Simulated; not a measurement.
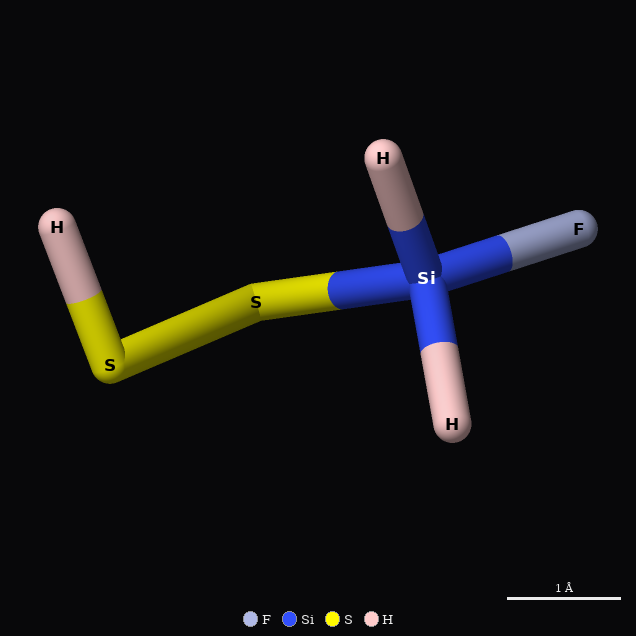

Starting geometry of the run.

The calculation was set up as follows.

```yaml
crystal:
  periodic: [false, false, false]
  atoms:
    - {symbol: F, position_ang: [-2.082191, 1.212963, -0.054059]}
    - {symbol: Si, position_ang: [-0.581201, 0.684641, 0.098609]}
    - {symbol: S, position_ang: [-0.319643, -0.977366, -1.213952]}
    - {symbol: S, position_ang: [1.640379, -1.085650, -0.564611]}
    - {symbol: H, position_ang: [0.337714, 1.777348, -0.280756]}
    - {symbol: H, position_ang: [-0.387259, 0.246463, 1.498371]}
    - {symbol: H, position_ang: [1.453499, -1.926397, 0.470697]}
basis:
  gaussian: {orbitals: "6-31G*"}
hamiltonian: {xc: {name: PBE}, dispersion: d4}
md: {timestep: 1 fs, n_steps: 30, ensemble: nve, temperature: 500, initial_velocities: maxwell_boltzmann, seed: 321}
```

Command:

```sh
dft run in.yaml --threads 2 --pin off --events-out ev --progress --plain --max-ram 4352MiB
```

What the program printed (its end):

```
mean field -32298.13130385 eV, -1186.9344329567 hartree, gradient 1.0e-5 eV, S^2 0.000000; 1 other end points of the search recorded, 0 dependent functions left out
the calculation of the forces begins
reference -32298.13133931 eV, -1186.9344342598 hartree; 29, 29 occupied and 49, 49 virtual orbitals, 890 factors
md step    30: t =    30.00 fs  T =   164.6 K  F+E_penalty+E_count = -32298.32443255 eV  E_kin = 0.106381 eV  conserved = -32298.21805123 eV  (27 SCF iters, 3 dispersion substeps)
Total energy: -32298.32446800 eV, -1186.9415316086 hartree
Atom 0 at    -2.111789     1.304984    -0.103174 Å, force     1.148555    -0.591430     0.565289 eV/Å
Atom 1 at    -0.595504     0.657087     0.156337 Å, force    -0.915163     0.359670    -1.373993 eV/Å
Atom 2 at    -0.368925    -1.018729    -1.226557 Å, force     0.552797     0.512966     0.008200 eV/Å
Atom 3 at     1.718681    -1.071464    -0.579661 Å, force    -1.298669    -0.513577     0.394472 eV/Å
Atom 4 at     0.434034     1.683092    -0.094909 Å, force     0.083235     0.349369    -0.267606 eV/Å
Atom 5 at    -0.280971     0.119561     1.473118 Å, force    -0.372697    -0.260410     0.885214 eV/Å
Atom 6 at     1.284252    -1.807499     0.506965 Å, force     0.801943     0.143411    -0.211576 eV/Å
Dipole moment:     0.213537    -0.077607     0.364004 e Å
```

The calculation finished and met its thresholds.

Timing: the calculation behind this (7 atoms in its input) took 31 s of wall time on 2 threads of Intel Xeon Platinum 8488C. The host was shared with other jobs. The program was a development build.
